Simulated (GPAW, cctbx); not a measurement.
# KNiF₃: does the functional change the density? PBE and revPBE

KNiF₃, cubic, space group Pm3̄m (No. 221); a = 4.077 Å. The same cell was run with PBE and revPBE in GPAW, and the bars show how far three structure factors of the conventional cell lie from those by PBE. The cell and the atoms were relaxed with PBE first. The run is spin-polarised and started ferromagnetic. Core electrons are frozen as in free atoms.

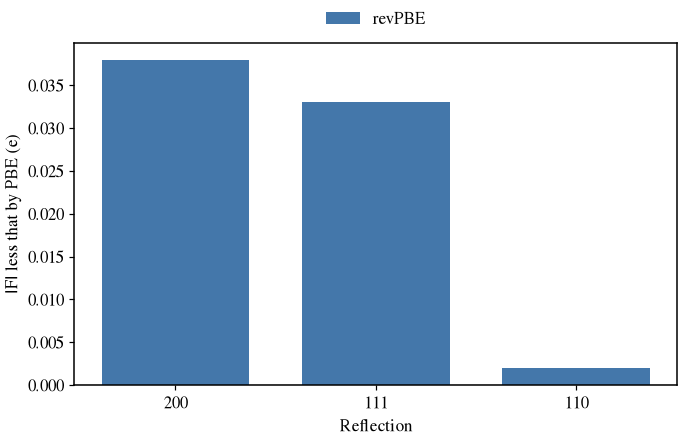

| functional | F(200) (e) | F(111) (e) | F(110) (e) |
| --- | --- | --- | --- |
| PBE | 51.050 | 11.607 | 30.251 |
| revPBE | 51.088 | 11.640 | 30.253 |

The largest difference is 0.038 e, by revPBE on 200. For comparison, bonding itself changes |F| of 200 by 0.527 e with PBE, so the choice of functional is a small correction to it.

Unless a measurement is named, the values are calculated.

Measured cost of the runs behind these results (KNiF3), on shared hosts:

| program | run | level | atoms | k-mesh | cutoff | hardware | runs | wall time |
| --- | --- | --- | --- | --- | --- | --- | --- | --- |
| GPAW | SCF and density | PBE, spin-polarised | 5 | 5×5×5 | 550 eV | 4 MPI ranks of Arm Neoverse V2 | 1 | 11 s |
| cctbx | structure factors | – | – | – | – | 1 thread of Arm Neoverse V2 | 2 | 0.26 to 0.27 s each |
| GPAW | SCF and density | revPBE, spin-polarised | 5 | 5×5×5 | 550 eV | 4 MPI ranks of Arm Neoverse V2 | 1 | 10 s |

Each time is that of one step. Some steps read the files of earlier runs, which need not all be listed here.
